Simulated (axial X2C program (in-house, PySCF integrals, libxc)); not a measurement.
ZrNa⁻: relativistic diatomic calculation

- system: ZrNa⁻, single determinant with Ω = 2 (not the lowest found).
- method: PBE0, two-component X2C with atomic mean-field Coulomb and Gaunt terms, Zr dyall-acv3z, Na dyall-av3z (cores contracted) (axial X2C program (in-house, PySCF integrals, libxc))

**The input**
```
{"zs": [40, 11], "q": -1, "bas": ["dyall-acv3z", "dyall-av3z"], "levels": ["PBE0", "HF", "r2SCAN"], "cc": true, "r0": 3.09, "thr": -1.0, "nmax": 90, "npts": 10, "nst": 2, "ntry": 6}
```

The line is the task of a batch: nuclear charges, charge, bases, the levels to run, a first guess of the distance and further settings. This report covers PBE0 with spin-orbit coupling. The log is that of the reference distance 3.422 Å, started from orbitals converged before.

Launched within a batch (the task file carries these settings):
```bash
python <driver script> task.json out
```

**Log**
```
two-component X2C + atomic mean field  PBE0
basis functions 246  fitting functions 1134  grid points 5089
iter        total energy     max residual
   1      -3759.005491860     9.78e-06
   2      -3759.005491868     6.94e-06
   3      -3759.005491871     5.70e-06
   4      -3759.005491875     2.79e-06
   5      -3759.005491876     9.15e-07
converged
one-electron -5337.21590018  Coulomb 1641.04850176  exact exchange -31.78365134  xc functional -97.48333517  nuclear repulsion 68.04148825  atomic mean-field constant -1.61259520
```

**The points of the curve**

```tsv
R (Å)	E (hartree)	dipole (D; origin at the first atom, positive when the second is positive)	highest filled (eV)	lowest empty (eV)
2.977	−3758.997554	−8.41	0.37	1.24
3.114	−3759.001520	−8.61	0.34	1.25
3.217	−3759.003486	−8.76	0.32	1.26
3.319	−3759.004754	−8.90	0.29	1.27
3.422	−3759.005492	−9.04	0.26	1.27
3.542	−3759.005826	−9.22	0.26	1.28
3.662	−3759.005719	−9.40	0.25	1.29
3.816	−3759.005144	−9.65	0.24	1.30
4.004	−3759.003976	−9.96	0.22	1.30
```

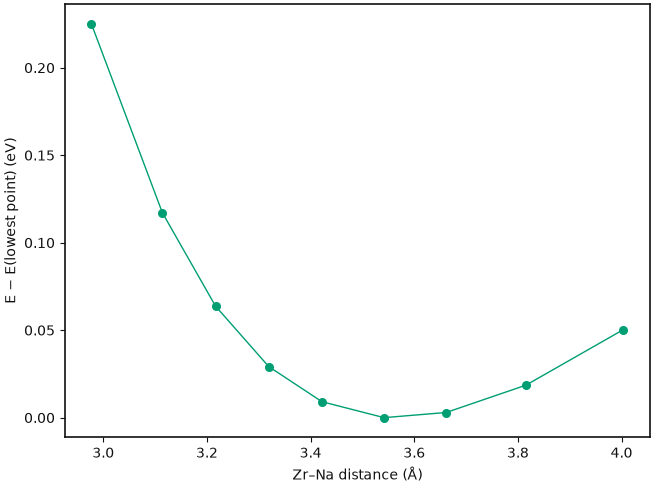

Fig. 1: Energy at 9 bond lengths, for one set of occupations held fixed; the line joins the points. A polynomial of degree 6 through 8 points gives rₑ = 3.567 Å, ωₑ = 107.0 cm⁻¹, ωₑxₑ = 1.2 cm⁻¹ and Bₑ = 0.07236 cm⁻¹. The minimum lies 0.76 eV below Zr⁻ + Na, each computed as one determinant at the same level.

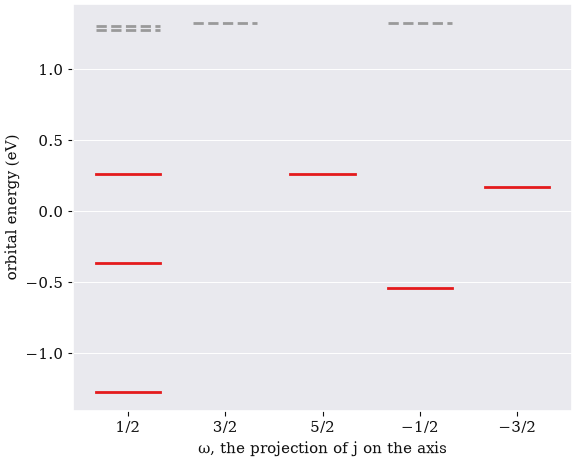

Fig. 2: Orbital energies near the frontier at 3.42 Å, filled (solid) and empty (dashed). The highest filled spinor (1/2; 34 % Na s, 31 % Zr p) lies at 0.26 eV, the lowest empty one (1/2; 56 % Na p, 33 % Na s) at 1.27 eV. A filled level above zero is held only by the finite basis .

**Key numbers**

- outcome: converged; a filled level lies above zero
- bond length rₑ: 3.567 Å
- ωₑ: 107.0 cm⁻¹
- energy at the minimum: −3759.00583 hartree
- depth below the fragments: 0.76 eV
- hardware: 1 thread of Arm Neoverse V1, 24 GiB of memory available, shared host
- wall time: 12 s

**Remarks**

The highest filled level (PBE0, up to 0.37 eV) lies above zero. That is common for anions, where the functional's self-interaction leaves the outer electrons unbound; only the finite basis holds them, so such levels depend on it. Limits: 9 of the 10 points asked for were kept.
